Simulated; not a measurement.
CuF (SMILES [F][Cu])

```xyz
2

Cu    0.0000    0.0000   -0.8745
F     0.0000    0.0000    0.8745
```

Geometry: BLYP-D3(BJ)/def2-SVP.

All numbers below come from an electronic-structure code, the program, isolated molecule in a Gaussian basis; Kohn-Sham density functional theory, functional PBE0.

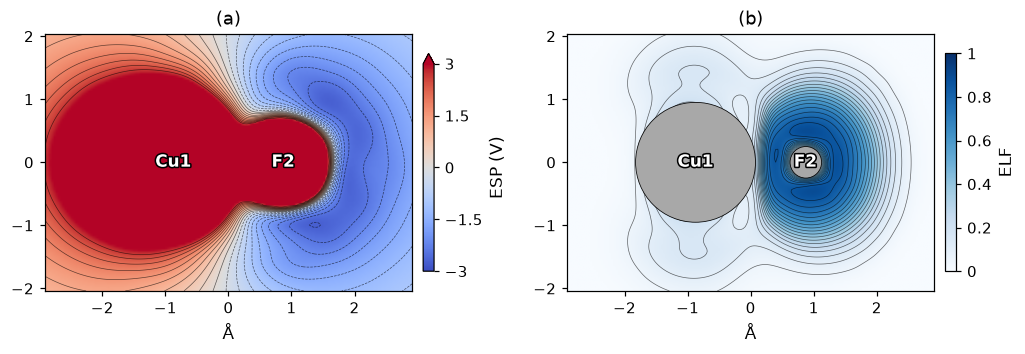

Figure 1. (a) electrostatic potential; (b) ELF on a plane that holds the molecular axis. Grey discs cover the atomic cores in the ELF map.

Q: What does the map show?

A: Atoms in the plane: Cu and F. Cu–F (1.75 Å): the ELF peaks at about 0.85 in the valence shell of F, 0.5 Å from its nucleus, and is about 0.15 at the midpoint. Outside the dense part of the molecule the potential is most negative (−2.7 V) near F2.

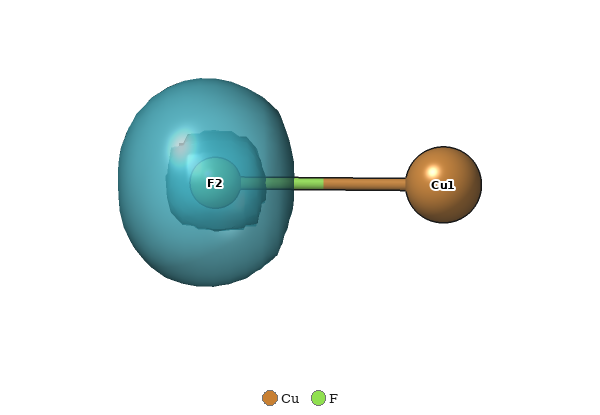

Figure 2. Isosurface of the ELF at 0.75 (cyan), seen from one side. Core shells and regions of very low density are left out.

Q: Where are the electrons localised?

A: At this value the surface marks out one region wrapped around F (its valence shell).

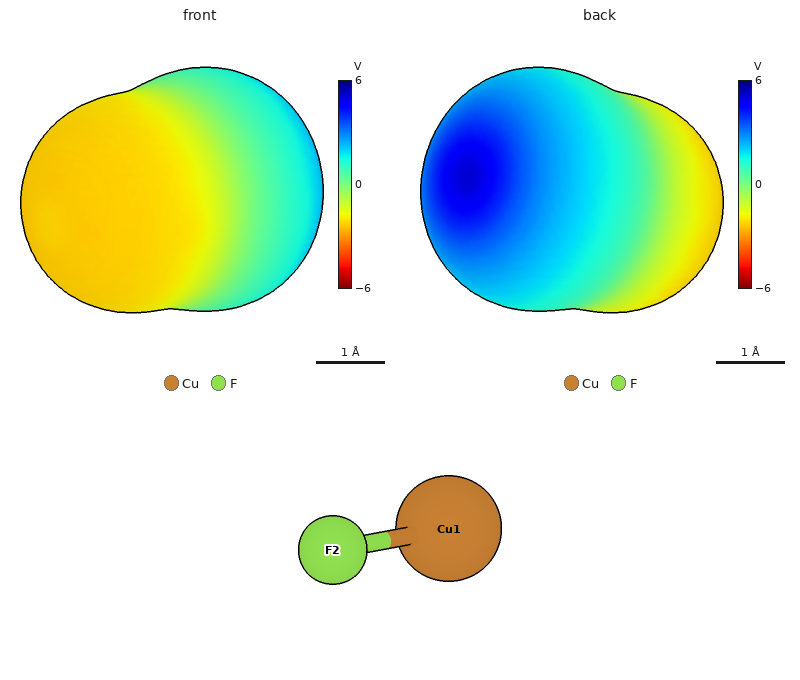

Figure 3. The electrostatic potential painted on the density surface at 0.002 e/bohr³, seen at a tilt and from behind; the colour scale runs from red (negative) to blue (positive). The bare structure is drawn below in the same view.

Q: Where is the surface potential most negative and most positive?

A: The most negative region (about −2.4 V) lies over F2, the most positive (about +5.0 V) over Cu1.

Q: What dipole moment does the calculation give?

A: Its dipole moment is 5.25 D.

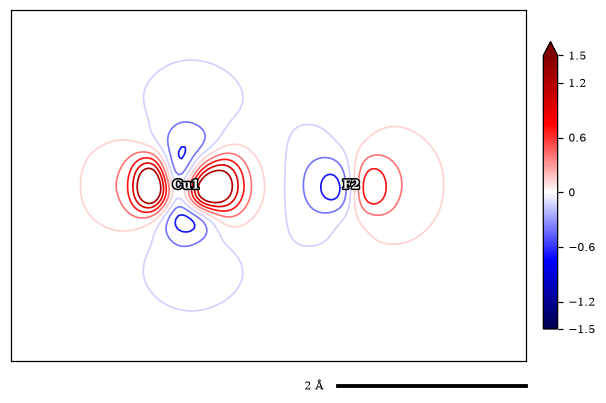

Figure 4. One frontier orbital on a plane that holds the molecular axis (values in Å⁻³ᐟ²; the overall sign is arbitrary).

Q: Which orbital is it: HOMO or LUMO?

A: The HOMO, at −7.48 eV. By Hirshfeld shares it lies mainly on Cu1 (80 %) and F2 (20 %); it is of σ type.

Run time: the run behind this (2 atoms in its input) needed 4.8 s of wall time on one thread of AMD EPYC (Zen 3). Launch command: `dft run input.yaml --threads 1 --pin off --max-ram 2610MiB --events-out events.jsonl --progress --plain --runs-dir runs`. The host was shared, so the time is rough. The program was a development build.
